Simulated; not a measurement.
**Frequency calculation, with input and output: SiH$_{3}$ (charge −1)**

- system: SiH$_{3}$, charge −1, SMILES [SiH3-]
- method: CCSD(T)/cc-pVTZ, RHF

The geometry was optimised with CCSD(T)/cc-pVTZ. Figures and captions count atoms from 1; the log counts them from 0 in places.

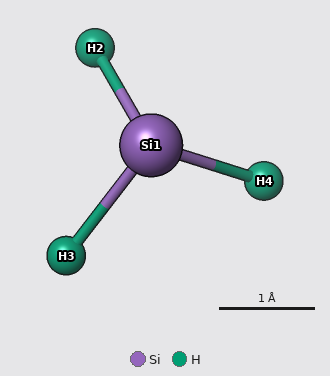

**Figure 1.** The structure (ball-and-stick view, seen at a tilt; atoms are numbered from 1 in the order of the input). Bond lengths as drawn: H–Si 1.55 Å.

## Input
```yaml
basis:
  gaussian: {orbitals: cc-pVTZ}
crystal:
  periodic: [false, false, false]
  atoms:
    - {symbol: Si, position_ang: [0.541748, -0.050886, -0.302092]}
    - {symbol: H, position_ang: [0.426291, 0.622736, 1.086936]}
    - {symbol: H, position_ang: [-0.299257, -1.284451, 0.107207]}
    - {symbol: H, position_ang: [-0.668783, 0.712700, -0.892051]}
scf: {omitted_lower_state_checks: [cluster_reference]}
accuracy: high
total_charge: -1
correlation: {method: ccsd_t}
phonons: {temperatures: {t_min: 298.15, t_max: 298.15, t_step: 1}}
```

Run on 1 thread of Arm Neoverse V1, 112 GiB of memory available, shared host.

Command:
```bash
dft run job.yaml --threads 1 --pin off --max-ram 3480MiB --events-out events.jsonl --progress --plain --runs-dir runs
```

## Log
```
Functional definition: HF
  name "HF"
  exchange = exact_x
  correlation = 0
these checks for a lower state are left out or cut short: cluster_reference
1382 factors; integrals over basis functions are off by at most 2.2e-9 eV
mean field evaluation 1: about -7908.1217 eV, gradient 9.9e0 eV
mean field evaluation 2: about -7908.1223 eV, gradient 1.0e1 eV
mean field evaluation 4: about -7908.7418 eV, gradient 1.0e0 eV
mean field evaluation 8: about -7908.7504 eV, gradient 4.9e-4 eV
mean field -7908.75039611 eV, -290.6412163134 hartree, gradient 1.8e-8 eV, S^2 0.000000; 0 other end points of the search recorded, 0 dependent functions left out
5 core orbitals not correlated: weight in the atoms' cores, before any rotation towards them, 1.000 or more for the frozen orbitals, at most 0.000 for the correlated occupied ones
reference -7908.75039611 eV, -290.6412163134 hartree; 4, 4 occupied and 67, 67 virtual orbitals, 1382 factors
second order -4.10996474 eV of doubles, -0.00000000 eV of singles
cycle   1  -4.68136972 eV  change   -5.7e-1 eV  update   6.4e-2
cycle   2  -4.89717975 eV  change   -2.2e-1 eV  update   2.2e-2
cycle   3  -4.90931827 eV  change   -1.2e-2 eV  update   6.0e-3
cycle   4  -4.90764418 eV  change    1.7e-3 eV  update   2.1e-3
cycle   5  -4.90697234 eV  change    6.7e-4 eV  update   6.1e-4
cycle   6  -4.90700148 eV  change   -2.9e-5 eV  update   1.5e-4
cycle   7  -4.90705113 eV  change   -5.0e-5 eV  update   5.0e-5
cycle   8  -4.90704776 eV  change    3.4e-6 eV  update   1.6e-5
cycle   9  -4.90704372 eV  change    4.0e-6 eV  update   4.4e-6
cycle  10  -4.90704470 eV  change   -9.8e-7 eV  update   1.2e-6
cycle  11  -4.90704492 eV  change   -2.2e-7 eV  update   3.1e-7
cycle  12  -4.90704490 eV  change    2.5e-8 eV  update   9.6e-8
cycle  13  -4.90704485 eV  change    4.9e-8 eV  update   3.7e-8
cycle  14  -4.90704483 eV  change    1.6e-8 eV  update   2.0e-8
cycle  15  -4.90704472 eV  change    1.1e-7 eV  update   1.2e-7
cycle  16  -4.90704468 eV  change    4.7e-8 eV  update   3.7e-8
cycle  17  -4.90704468 eV  change    1.9e-9 eV  update   1.1e-8
cycle  18  -4.90704467 eV  change   3.8e-10 eV  update   2.8e-9
cycle  19  -4.90704468 eV  change  -6.3e-10 eV  update  7.5e-10
perturbative correction -0.15768416 eV, -0.0057947858 hartree
the calculation of the forces begins
these checks for a lower state are left out or cut short: starts, cluster_reference, orbital_swaps, neighbouring_geometries, increment
1382 factors; integrals over basis functions are off by at most 2.2e-9 eV
mean field evaluation 16: about -7908.7492 eV, gradient 7.7e-2 eV
mean field -7908.75004468 eV, -290.6412033988 hartree, gradient 5.4e-8 eV, S^2 0.000000; 0 other end points of the search recorded, 0 dependent functions left out
[... from here on the field's lines of each further geometry are left out, up to the last ...]
5 core orbitals not correlated: weight in the atoms' cores, before any rotation towards them, 1.000 or more for the frozen orbitals, at most 0.000 for the correlated occupied ones
reference -7908.75052269 eV, -290.6412209652 hartree; 4, 4 occupied and 67, 67 virtual orbitals, 1382 factors
second order -4.10999846 eV of doubles, -0.00000000 eV of singles
cycle   1  -4.68135328 eV  change   -5.7e-1 eV  update   6.4e-2
cycle   2  -4.89708425 eV  change   -2.2e-1 eV  update   2.2e-2
cycle   3  -4.90920755 eV  change   -1.2e-2 eV  update   6.0e-3
cycle   4  -4.90753288 eV  change    1.7e-3 eV  update   2.1e-3
cycle   5  -4.90686139 eV  change    6.7e-4 eV  update   6.1e-4
cycle   6  -4.90688994 eV  change   -2.9e-5 eV  update   1.5e-4
cycle   7  -4.90693992 eV  change   -5.0e-5 eV  update   5.0e-5
cycle   8  -4.90693641 eV  change    3.5e-6 eV  update   1.6e-5
cycle   9  -4.90693266 eV  change    3.8e-6 eV  update   4.4e-6
cycle  10  -4.90693353 eV  change   -8.7e-7 eV  update   1.2e-6
cycle  11  -4.90693372 eV  change   -2.0e-7 eV  update   3.3e-7
cycle  12  -4.90693369 eV  change    2.9e-8 eV  update   1.0e-7
cycle  13  -4.90693362 eV  change    7.7e-8 eV  update   3.6e-8
cycle  14  -4.90693360 eV  change    1.8e-8 eV  update   2.2e-8
cycle  15  -4.90693380 eV  change   -2.0e-7 eV  update   1.3e-7
cycle  16  -4.90693383 eV  change   -2.8e-8 eV  update   3.6e-8
cycle  17  -4.90693383 eV  change  -3.5e-10 eV  update   9.9e-9
cycle  18  -4.90693383 eV  change    1.7e-9 eV  update   2.7e-9
cycle  19  -4.90693383 eV  change  -3.8e-10 eV  update  7.9e-10
perturbative correction -0.15765107 eV, -0.0057935700 hartree
the calculation of the forces begins
these checks for a lower state are left out or cut short: starts, cluster_reference, orbital_swaps, neighbouring_geometries, increment
1382 factors; integrals over basis functions are off by at most 2.2e-9 eV
mean field evaluation 128: about -7908.7502 eV, gradient 1.2e-8 eV
mean field -7908.75023457 eV, -290.6412103771 hartree, gradient 3.9e-8 eV, S^2 0.000000; 0 other end points of the search recorded, 0 dependent functions left out
5 core orbitals not correlated: weight in the atoms' cores, before any rotation towards them, 1.000 or more for the frozen orbitals, at most 0.000 for the correlated occupied ones
reference -7908.75023457 eV, -290.6412103771 hartree; 4, 4 occupied and 67, 67 virtual orbitals, 1382 factors
second order -4.10993150 eV of doubles, -0.00000000 eV of singles
cycle   1  -4.68138642 eV  change   -5.7e-1 eV  update   6.4e-2
cycle   2  -4.89727631 eV  change   -2.2e-1 eV  update   2.2e-2
cycle   3  -4.90942917 eV  change   -1.2e-2 eV  update   6.0e-3
cycle   4  -4.90775595 eV  change    1.7e-3 eV  update   2.1e-3
cycle   5  -4.90708447 eV  change    6.7e-4 eV  update   6.1e-4
cycle   6  -4.90711310 eV  change   -2.9e-5 eV  update   1.5e-4
cycle   7  -4.90716305 eV  change   -5.0e-5 eV  update   5.1e-5
cycle   8  -4.90715994 eV  change    3.1e-6 eV  update   1.7e-5
cycle   9  -4.90715576 eV  change    4.2e-6 eV  update   4.4e-6
cycle  10  -4.90715680 eV  change   -1.0e-6 eV  update   1.2e-6
cycle  11  -4.90715704 eV  change   -2.4e-7 eV  update   3.1e-7
cycle  12  -4.90715705 eV  change   -1.3e-8 eV  update   9.8e-8
cycle  13  -4.90715700 eV  change    5.0e-8 eV  update   3.9e-8
cycle  14  -4.90715697 eV  change    2.7e-8 eV  update   2.4e-8
cycle  15  -4.90715696 eV  change    1.3e-8 eV  update   1.6e-8
cycle  16  -4.90715687 eV  change    9.5e-8 eV  update   1.4e-7
cycle  17  -4.90715682 eV  change    4.9e-8 eV  update   4.2e-8
cycle  18  -4.90715681 eV  change    8.4e-9 eV  update   1.2e-8
cycle  19  -4.90715681 eV  change   3.9e-11 eV  update   3.0e-9
cycle  20  -4.90715681 eV  change  -7.9e-10 eV  update  9.5e-10
cycle  21  -4.90715681 eV  change   6.3e-11 eV  update  4.1e-10
perturbative correction -0.15771746 eV, -0.0057960096 hartree
the calculation of the forces begins
Total energy: -7913.81512494 eV, -290.8273416650 hartree
Atom 0 at     0.541748    -0.050886    -0.302092 Å, force    -0.000003     0.000003    -0.000003 eV/Å
Atom 1 at     0.426291     0.622736     1.086936 Å, force     0.000414     0.000421     0.000672 eV/Å
Atom 2 at    -0.299257    -1.284451     0.107207 Å, force    -0.000085    -0.000890    -0.000002 eV/Å
Atom 3 at    -0.668783     0.712700    -0.892051 Å, force    -0.000325     0.000466    -0.000667 eV/Å
Dipole moment:    -0.014417     0.001355     0.008039 e Å
Vibrations: 904.51 971.99 971.99 1887.59 1887.60 1913.22 cm⁻¹, zero-point energy 0.529220 eV
Checks for a lower state left out: cluster_reference
```

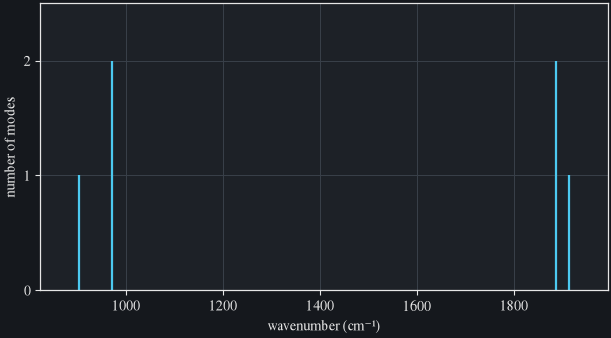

**Figure 2.** Harmonic vibrational wavenumbers from the force constants; neighbouring modes closer than 5 cm⁻¹ are counted in one stick. 6 modes from 905 to 1913 cm⁻¹, none imaginary.

## Summary

```tsv
quantity	value
outcome	converged
total energy	−290.827342 hartree
SCF energy	−290.641216 hartree
MP2 energy	−290.792255 hartree
CCSD energy	−290.821547 hartree
correlation energy	−0.186125 hartree
(T) correction	−0.005795 hartree
basis functions	76
largest force	0.001 eV/Å
T1 diagnostic	0.014
SCF solution under orbital rotations	stable
zero-point energy	0.019448 hartree
wavenumbers, lowest and highest	905 and 1913 cm⁻¹
wall time	3.9 min
peak memory	0.46 GiB
```
